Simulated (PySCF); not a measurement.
**C₂H₉AlO₂SSi ((OMe)2Al-S-SiH3): density, localisation and related maps**

```xyz
16

Al    0.2381   -0.1719    0.3635
O     1.0460   -1.6112    0.6881
C     2.1244   -2.1146    1.4026
O    -0.9550   -0.0539   -0.8172
C    -1.6589   -0.7934   -1.7579
S     0.6555    1.6791    1.4148
Si   -0.5913    2.9590    0.2054
H     1.7849   -2.8313    2.1715
H     2.8151   -2.6543    0.7305
H     2.7055   -1.3264    1.9157
H    -1.3105   -1.8397   -1.8251
H    -2.7349   -0.8121   -1.5106
H    -1.5579   -0.3391   -2.7588
H    -0.2148    2.9003   -1.2363
H    -0.3426    4.3394    0.7159
H    -2.0378    2.6362    0.3644
```

Geometry: PBE0-D3(BJ)/def2-SVP.

Computed with CAM-B3LYP/def2-SVPD, SCF density, gas phase in PySCF.

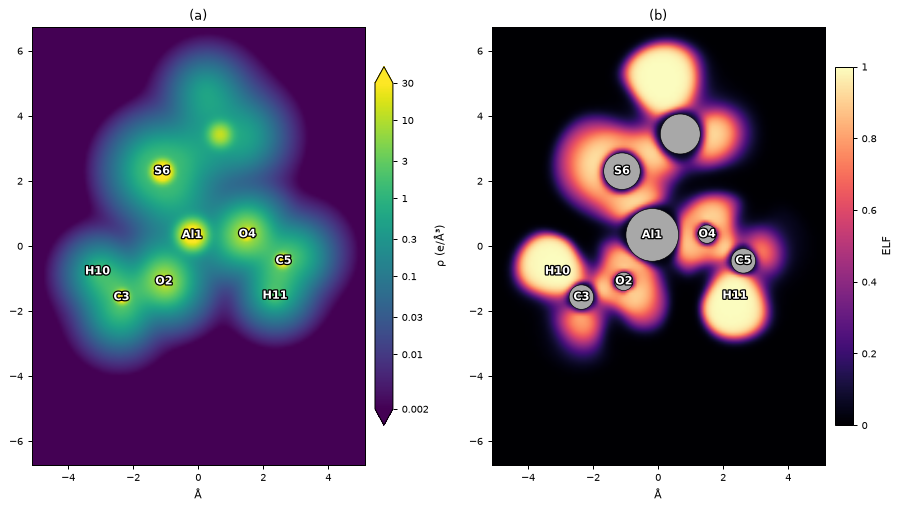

Figure 1. (a) electron density; (b) ELF on the plane of atoms O4, C5 and H11. Grey discs cover the atomic cores in the ELF map.

Question: Describe what can be read from this map.

Answer:
- Atoms in the plane: Al, O, C, S and H.
- C–O (1.39 Å): ρ at the midpoint is about 2.1 e/Å³, with its minimum of 1.8 e/Å³ about 0.5 Å from C; the ELF peaks at about 0.90 between the atoms: a shared but strongly polarised pair.
- Al–O (1.68 Å): the density is about 0.85 e/Å³ at the midpoint; the ELF peaks at about 0.85 in the valence shell of O, 0.6 Å from its nucleus, and is about 0.35 at the midpoint.
- Al–S (2.17 Å): ρ at the midpoint is about 0.69 e/Å³; the ELF peaks at about 0.90 in the valence shell of S, 1.0 Å from its nucleus, and is about 0.90 at the midpoint.
- C–H (1.11 Å): ρ is about 2 e/Å³ halfway; the ELF climbs to about 1 towards the hydrogen, as it does in any bond to H: a covalent bond by its length.
- The ELF also peaks beside O2 and S6, away from the bonds: lone-pair regions.

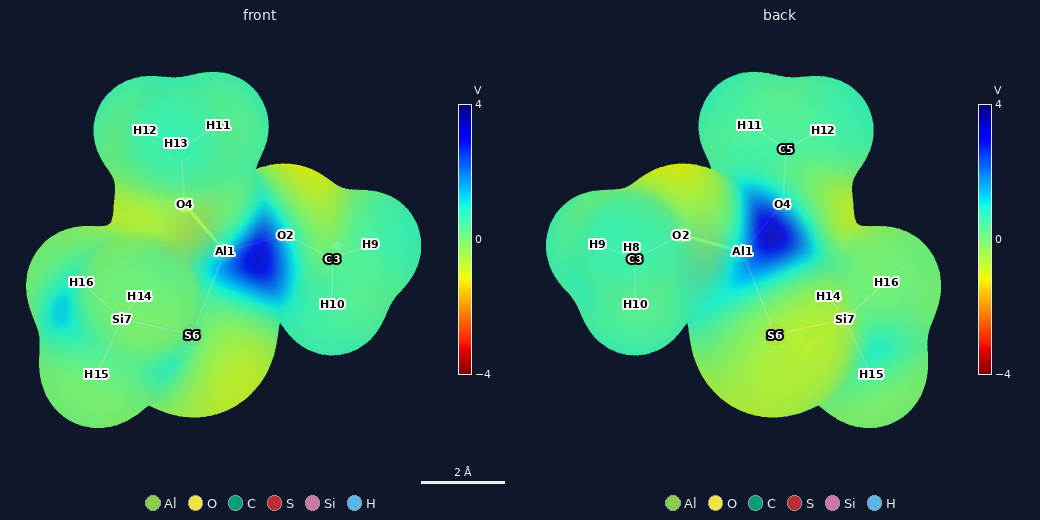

Figure 2. The molecular electrostatic potential painted on the density surface at 0.002 e/bohr³, seen from the front and from behind; red is negative and blue positive.

Question: Where is the surface potential most negative and most positive?

Answer: The most negative region (about −1.0 V, or −23 kcal/mol for a unit charge) lies over O2, the most positive (about +3.0 V, or +69 kcal/mol for a unit charge) over Al1. O2 is a likely acceptor of a hydrogen bond.

Cost: the TDDFT CAM-B3LYP/def2-SVPD run behind this (16 atoms in its input) took 82 s (wall time) on one thread of Arm Neoverse V1, with a peak memory of 1.1 GiB. The host was shared, so the time is rough.
